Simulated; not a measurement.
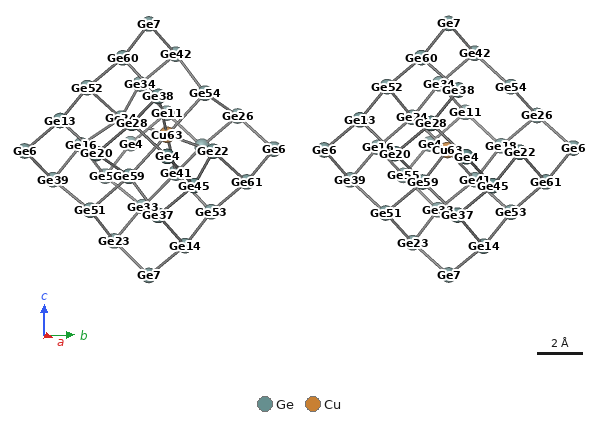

Two geometries of a defect cell of composition Ge₆₂Cu (cell charge −1), drawn at one scale. One is the start of a relaxation, the other its converged end. A ball-and-stick model of the atoms within 5.8 Å of the atom that moves most (axes of the cell of the calculation (origin shifted)), seen from a free direction.

Method: DFT, PBEsol, PAW, plane waves. (plane-wave cutoff 420 eV; k-point mesh 1 × 1 × 1; mesh shifted by (0.25, 0.25, 0.25); no spin polarisation; atoms relaxed in a fixed cell; force threshold 0.03 eV/Å; at most 80 steps)

Which one is relaxed?

Answer. The left one is the relaxed one. The atom that moves furthest is Cu63 (1.26 Å along [1 1 1]). Largest moves by element: Cu 1.26 Å, Ge 0.45 Å. The cell stays as it was. Near-neighbour distances that change, for instance: Ge38–Cu63 4.060 → 2.671 Å, Ge22–Cu63 4.051 → 2.672 Å, Ge54–Cu63 4.044 → 2.668 Å, Ge59–Cu63 2.386 → 2.673 Å. New bonds form, among them: Ge22–Cu63 (4.05 → 2.67 Å), Ge38–Cu63 (4.06 → 2.67 Å), Ge54–Cu63 (4.04 → 2.67 Å). Bond angles that change, for instance: Ge33–Ge41–Cu63 107.1° → 135.8°, Ge24–Cu63–Ge41 111.5° → 82.7°, Ge16–Ge24–Cu63 108.6° → 135.8°. Over 9 geometry steps the energy falls by 1.493 eV per cell of the calculation. Largest force component: 0.9 eV/Å at the start, 0.014 eV/Å at the end. The run took 28 s on 1 × NVIDIA H100 80GB HBM3 with 4 threads of AMD EPYC 7R13 Processor, peak memory 1.5 GiB.

Limits of the set-up: the cell is charged, on a uniform background, and energies carry no finite-size correction.
